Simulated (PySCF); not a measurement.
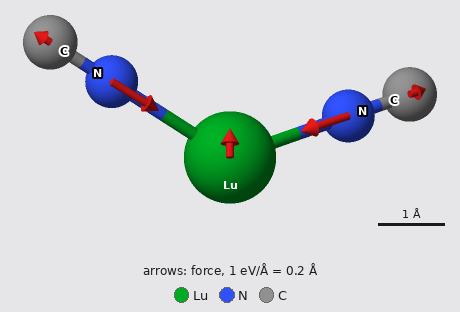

Starting geometry of LuC₂N₂ (charge +1) with the computed forces as red arrows. A ball-and-stick model, seen at a tilt.

Level of theory: RKS PBE0, Lu lcecp-1-SVP with ECP60, N def2-SVP, C def2-SVP; non-relativistic Hamiltonian with scalar-relativistic core potentials; density fitting (PySCF 2.14.0). Settings: symmetry kept (C2v).

### What follows when this structure is relaxed?

It isn't relaxed: the largest force vector, on N atoms, is 4.53 eV/Å. The final displacements have little in common with the starting forces (cosine between the two patterns 0.24). After 13 geometry steps the energy has fallen by 18.6 kcal/mol. The largest force component goes from 4.2 to 0.00077 eV/Å. The largest moves after the best rigid fit, 0.47 Å, are those of C atoms. Largest moves by element: C 0.47 Å, N 0.36 Å, Lu 0.24 Å. Among the contacts that change: Lu–N 2.274 → 2.053 Å, C–N 1.180 → 1.197 Å. Among the angles between lasting bonds that change: N–Lu–N 131.8° → 113.2°. Cost: 32 s on 2 threads of Arm Neoverse V2, on a shared host, peak memory 0.7 GiB.
